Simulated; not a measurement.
C$_{2}$H$_{6}$OSi$_{2}$ (SMILES O[SiH2]C#C[SiH3])

The calculation's input:

```
crystal:
  periodic: [false, false, false]
  atoms:
    - {symbol: O, position_ang: [-1.914593, -1.887523, 1.499063]}
    - {symbol: Si, position_ang: [-0.322844, -1.495329, 1.576626]}
    - {symbol: C, position_ang: [0.129445, -0.290294, 0.275184]}
    - {symbol: C, position_ang: [0.424728, 0.521225, -0.579489]}
    - {symbol: Si, position_ang: [0.872811, 1.733012, -1.869745]}
    - {symbol: H, position_ang: [-2.553987, -1.174107, 1.511956]}
    - {symbol: H, position_ang: [0.036476, -0.879322, 2.878923]}
    - {symbol: H, position_ang: [0.421898, -2.754427, 1.369311]}
    - {symbol: H, position_ang: [1.607094, 2.861113, -1.246904]}
    - {symbol: H, position_ang: [1.730920, 1.073013, -2.883216]}
    - {symbol: H, position_ang: [-0.366647, 2.235540, -2.511109]}
basis:
  gaussian: {orbitals: def2-TZVPP}
hamiltonian: {xc: pbe0, dispersion: d4}
output: {orbitals: {seedname: orbitals}}
```

Run with:

```sh
dft run in.yaml --threads 4 --pin off --events-out ev --progress --plain --max-ram 10444MiB
```

Geometry: PBE0-D4/def2-TZVP.

Theory: RKS PBE0-D4/def2-TZVPP.

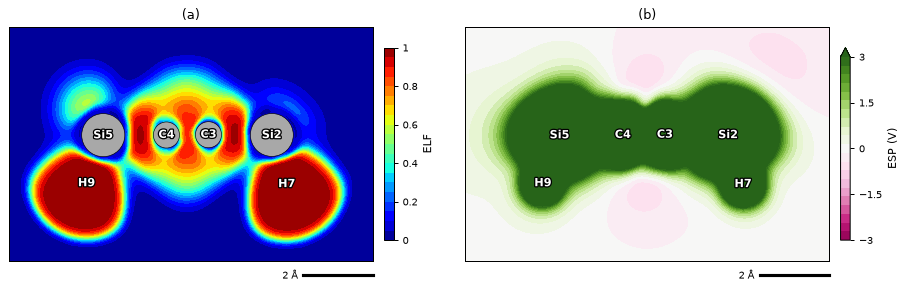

Figure 1. (a) electron localisation function; (b) molecular electrostatic potential on the plane of atoms C3, Si2 and H7. Grey discs cover the atomic cores in the ELF map.

Q: Read the bonding off the picture.

A: Atoms in the plane: Si, C and H.
C–C (1.21 Å): the ELF peaks at about 0.85 between the atoms; a multiple bond.
C–Si (1.83 Å): the ELF peaks at about 0.95 between the atoms, as expected for a shared electron pair.
Si–H (1.48 Å): the ELF climbs to about 1 towards the hydrogen, as it does in any bond to H.
In this plane, outside the dense part of the molecule, the potential is most negative (−0.7 V) near C3.

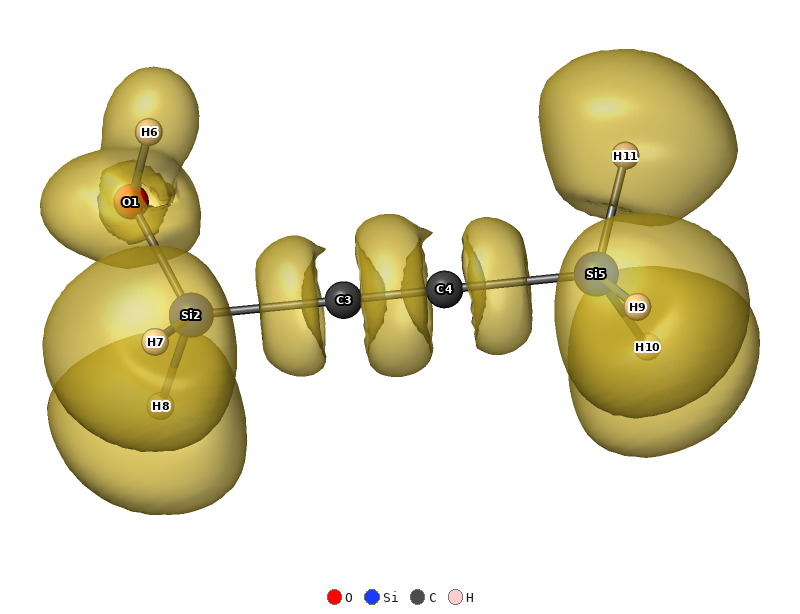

Figure 2. Isosurface of the electron localisation function at 0.75 (yellow), seen across its widest extent. Only the valence region is drawn (cores and ρ < 0.01 e/Å³ removed).

Q: What do the ELF domains correspond to?

A: The surface consists of one region between bonded C–C atoms (shared pairs), two regions between bonded C–Si atoms (shared pairs), five regions around hydrogen nuclei and one joined region spread over several atoms (H, O), in which their bonds and any lone pairs are merged.


 Si–O (1.64 Å): the ELF peaks at about 0.90 between the atoms (a polar covalent bond).

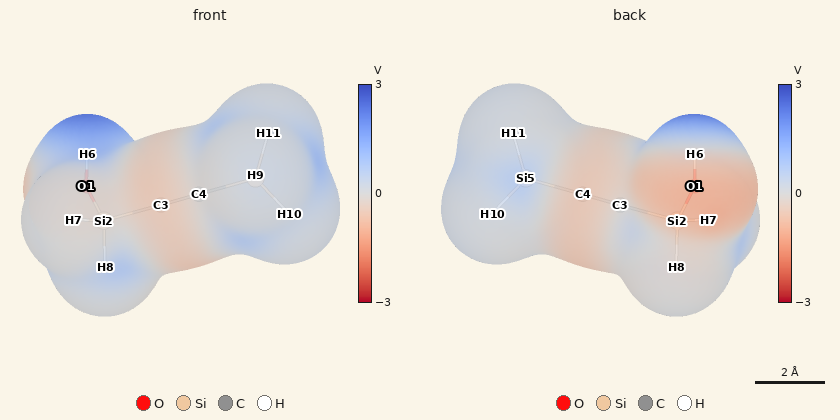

Figure 3. The molecular electrostatic potential painted on the density surface at 0.001 e/bohr³, seen from the front and from behind; red is negative and blue positive.

Q: Where is the surface potential most negative and most positive?

A: The most negative region (about −1.1 V) lies over O1, the most positive (about +2.1 V) over H6. O1 is a likely acceptor of a hydrogen bond.

A run of the PBE0-D4/def2-TZVPP single point behind this (11 atoms in its input) took 3.2 s (wall time) on 4 threads of Arm Neoverse V1. The host was shared, and the program was a development build.
